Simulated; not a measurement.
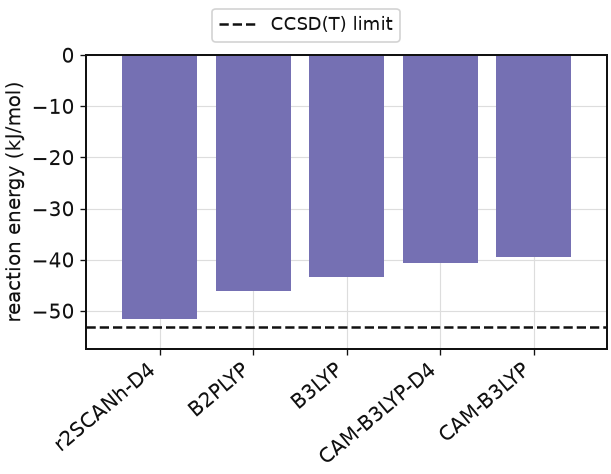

Electronic reaction energy of AlNH₂F₂ ([NH2][Al]([F])[F]) + HI (I) → AlIF₂ ([F][Al]([F])[I]) + NH₃ (N) (SMILES in brackets) at several levels (functionals in def2-TZVPP unless a basis is named), isolated molecules at PBE0-D4 triple-zeta geometries, minima by their frequencies, no zero-point or thermal terms. The line is frozen-core CCSD(T) at the basis limit (MP2 extrapolated from triple and quadruple zeta, plus CCSD(T) less MP2 in a smaller set). B2PLYP holds a correlation term that converges slowly with the basis, so part of the distance to the limit is basis error. No dispersion term is added to B2PLYP, B3LYP and CAM-B3LYP. Core potentials past Kr. The limit lies 6.8 kJ/mol from CCSD(T)/def2-TZVPP, so the line itself is uncertain by a part of that.

What range do the values span, the line included?

Answer. From −53.1 kJ/mol (CCSD(T) limit) to −39.4 kJ/mol (CAM-B3LYP).

Give the values.

Answer.
| level | kJ/mol | less CCSD(T) limit |
| --- | --- | --- |
| r2SCANh-D4 | −51.5 | 1.6 |
| B2PLYP | −46.1 | 7.0 |
| B3LYP | −43.4 | 9.7 |
| CAM-B3LYP-D4 | −40.7 | 12.4 |
| CAM-B3LYP | −39.4 | 13.7 |
| CCSD(T) limit | −53.1 | 0.0 |

Known limits of this run: outer-core shells are correlated without core-valence functions, which makes the correlated values less sure; spin-orbit coupling is left out, and with I it can shift these values.
